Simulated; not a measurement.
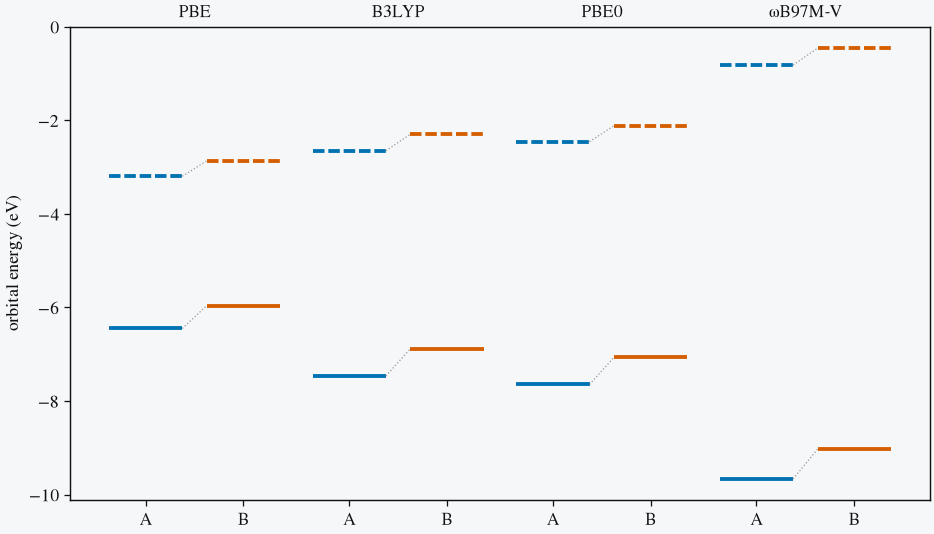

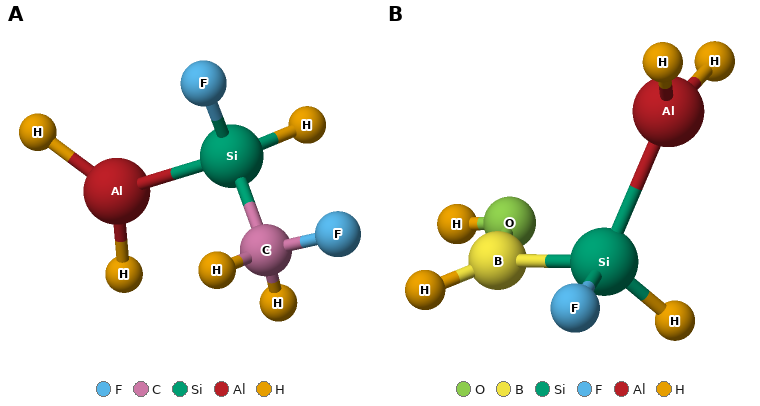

One change: A, CH₅AlF₂Si (SMILES FC[Si@H](F)[AlH2]), becomes B, AlBSiH₅OF (SMILES OB[Si@H](F)[AlH2]). CH₂F (bound through C) on Si is replaced by BH₂O (bound through B). HOMO (solid) and LUMO (dashed) computed in def2-TZVPP at PBE0-D4/def2-TZVP geometries, both minima by their frequencies, gas phase.

What does the change do to HOMO and LUMO?

PBE: the HOMO rises by 0.49 eV, the LUMO rises by 0.33 eV, and the separation goes from 3.26 to 3.09 eV. B3LYP: the HOMO rises by 0.58 eV, the LUMO rises by 0.35 eV, and the separation goes from 4.81 to 4.58 eV. PBE0: the HOMO rises by 0.58 eV, the LUMO rises by 0.34 eV, and the separation goes from 5.19 to 4.95 eV. ωB97M-V: the HOMO rises by 0.64 eV, the LUMO rises by 0.36 eV, and the separation goes from 8.85 to 8.57 eV.

Do the functionals agree on the effect?

They agree on the direction for both levels; the HOMO shift lies between 0.49 and 0.64 eV and the LUMO shift between 0.33 and 0.36 eV, while the separations themselves differ by up to 5.6 eV between functionals.

Known limits of this run: one conformer of each flexible molecule.
